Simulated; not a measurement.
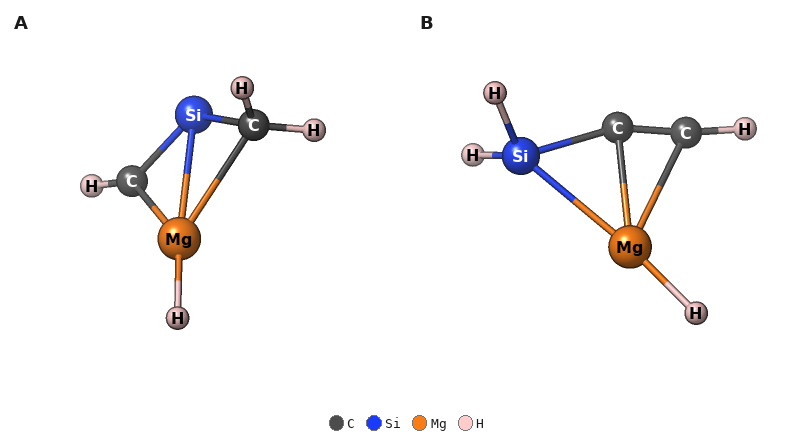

2 stationary structures of one formula. Geometries: PBE0-D4/def2-TZVP. Electronic energies: RHF-CCSD(T) (frozen core)/def2-TZVPP, without zero-point energy. No frequency run is at hand to confirm each as a minimum. Each is one conformer, not always the lowest.

> Which structure is the most stable?

B is lowest (Cs); A lies 96.0 kJ/mol above it (Cs).

Give E(B) − E(A) in kJ/mol at these levels too: r2SCAN-D4/def2-TZVPP; RHF-CCSD(T) (frozen core)/def2-TZVPP; PBE-D4/def2-TZVPP; B3LYP-D4/def2-TZVPP; PBE0-D4/def2-TZVP; ωB97M-V/def2-TZVPP; PBE0-D4/def2-TZVPP.

| level | E(B) − E(A) (kJ/mol) |
| --- | --- |
| r2SCAN-D4/def2-TZVPP | −86.4 |
| RHF-CCSD(T) (frozen core)/def2-TZVPP | −96.0 |
| PBE-D4/def2-TZVPP | −76.8 |
| B3LYP-D4/def2-TZVPP | −102.3 |
| PBE0-D4/def2-TZVP | −98.5 |
| ωB97M-V/def2-TZVPP | −110.2 |
| PBE0-D4/def2-TZVPP | −97.0 |

Time and hardware: 14 timed runs behind this (inputs of 8 atoms) took 3.1 to 80 s of wall time each (median 5.5 s), on 2 threads of Intel Xeon Platinum 8175M. The hosts were shared, and the program was a development build.
